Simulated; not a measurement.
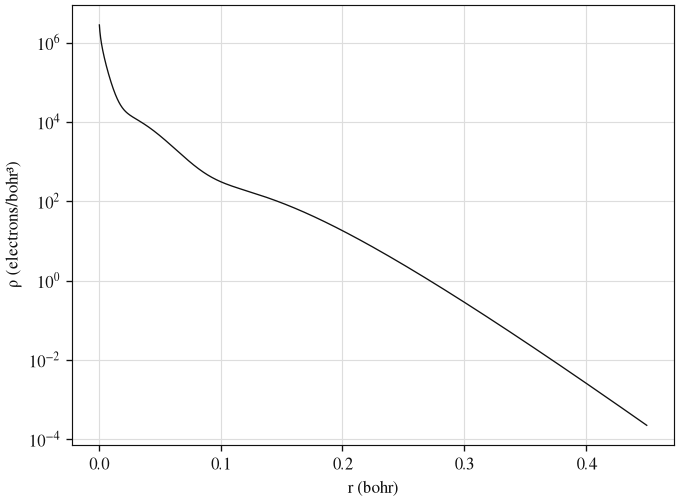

Np⁸⁰⁺ (Z = 93, 13 electrons) in the configuration [Ne] 3s2 3p1 (high spin). Level of theory: scalar-relativistic Kohn-Sham, r2SCAN, spin-polarised, spherical densities, finite nucleus. Computed with the in-house radial solver.

The plot shows the electron density ρ(r) on a logarithmic scale.

Read the plot.

The density falls from 2.8×10⁶ electrons/bohr³ at the inner end (r = 0.00054 bohr) to 0.001 at r = 0.419 bohr, a common measure of the size of an atom or ion. The steps in the slope mark the shells; the radial density has its minima at 0.018 bohr.

Timing: the run behind this needed 0.1 s on one thread of Arm Neoverse V2. The host was shared with other jobs.
